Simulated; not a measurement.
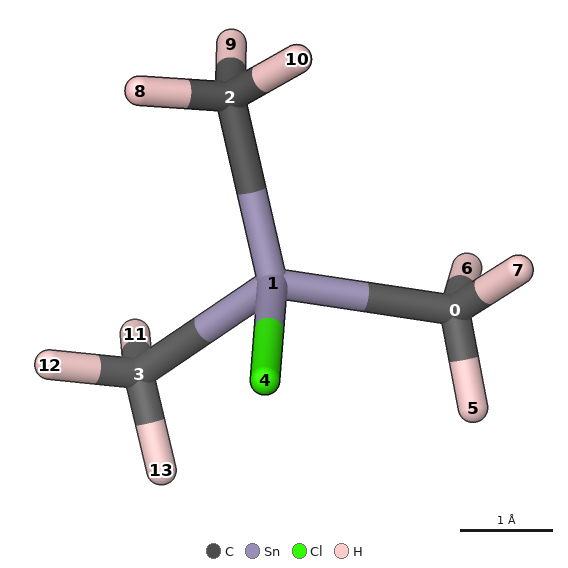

The structure as it stands in the input. Atoms are numbered from 0, in the order of the input.

Input:

```yaml
crystal:
  periodic: [false, false, false]
  atoms:
    - {symbol: C, position_ang: [-1.898551, 0.819931, -0.078619]}
    - {symbol: Sn, position_ang: [0.103412, 0.124537, -0.320758]}
    - {symbol: C, position_ang: [1.476734, 0.973423, 1.073313]}
    - {symbol: C, position_ang: [0.256604, -1.996580, -0.486444]}
    - {symbol: Cl, position_ang: [0.783393, 0.949346, -2.423340]}
    - {symbol: H, position_ang: [-2.519615, 0.433053, -0.886363]}
    - {symbol: H, position_ang: [-2.303208, 0.483144, 0.877221]}
    - {symbol: H, position_ang: [-1.912947, 1.909284, -0.109386]}
    - {symbol: H, position_ang: [2.490383, 0.659553, 0.824632]}
    - {symbol: H, position_ang: [1.238608, 0.645629, 2.086552]}
    - {symbol: H, position_ang: [1.419452, 2.060781, 1.026266]}
    - {symbol: H, position_ang: [-0.034242, -2.471500, 0.451992]}
    - {symbol: H, position_ang: [1.284607, -2.270857, -0.722718]}
    - {symbol: H, position_ang: [-0.397726, -2.348943, -1.283647]}
basis:
  gaussian: {orbitals: def2-SVP}
magnetization: {spin_polarized: true, initial_magnetization: 0}
hamiltonian: {xc: {name: revPBE}, dispersion: d4}
md: {timestep: 1 fs, n_steps: 30, ensemble: nvt_nose_hoover, temperature: 1500, initial_velocities: maxwell_boltzmann, seed: 428}
```

It was started with:

```sh
dft run in.yaml --threads 2 --pin off --events-out ev --progress --plain --max-ram 32768MiB --backend cpu
```

Result (its end):

```
mean field -21603.35039053 eV, -793.9084835751 hartree, gradient 2.1e-5 eV, S^2 0.000000; 1 other end points of the search recorded, 0 dependent functions left out
the calculation of the forces begins
reference -21603.35044319 eV, -793.9084855105 hartree; 33, 33 occupied and 98, 98 virtual orbitals, 1482 factors
md step    30: t =    30.00 fs  T =   546.6 K  F+E_penalty+E_count = -21604.13794703 eV  E_kin = 0.847827 eV  conserved = -21603.33854479 eV  (32 SCF iters, 5 dispersion substeps)
Total energy: -21604.13799970 eV, -793.9374276781 hartree
Atom 0 at    -2.146069     0.886950    -0.073051 Å, force     2.398001     2.254153    -3.165336 eV/Å
Atom 1 at     0.078799     0.123529    -0.308180 Å, force    -0.797621    -1.326055     0.707497 eV/Å
Atom 2 at     1.657305     0.961146     1.049119 Å, force    -1.491941     0.205648     1.370407 eV/Å
Atom 3 at     0.368387    -2.116684    -0.505949 Å, force     1.581593     0.513448     0.598080 eV/Å
Atom 4 at     0.848439     0.969277    -2.439879 Å, force    -0.141122    -0.000918     0.128509 eV/Å
Atom 5 at    -2.807702     0.527655    -0.896406 Å, force     0.394195    -0.149970     0.168366 eV/Å
Atom 6 at    -2.544644     0.676141     0.864911 Å, force    -0.816985    -0.474258     2.374187 eV/Å
Atom 7 at    -1.978084     2.039633    -0.253287 Å, force    -0.482225    -1.732692     0.509683 eV/Å
Atom 8 at     2.467803     0.353214     1.605552 Å, force    -0.084115     0.596583    -2.124356 eV/Å
Atom 9 at     1.129098     1.150107     2.051326 Å, force    -0.261166     0.697745    -1.153711 eV/Å
Atom 10 at     1.707138     1.896420     0.373941 Å, force     1.262741    -0.823707     1.508454 eV/Å
Atom 11 at     1.118370    -2.544738     0.348362 Å, force    -1.547238     0.870627    -2.130321 eV/Å
Atom 12 at     0.742906    -2.061161    -1.558481 Å, force     1.003679    -0.223612     0.453492 eV/Å
Atom 13 at    -0.492790    -2.740574    -0.716640 Å, force    -1.017795    -0.406991     0.755052 eV/Å
Dipole moment:    -0.244835    -0.136363     0.560290 e Å
```

Self-consistency was reached.

Cost: the run behind this (14 atoms in its input) took 2.5 min of wall time on 2 threads of AMD EPYC 7R13. The host was shared, so the time is rough. The program was a development build.
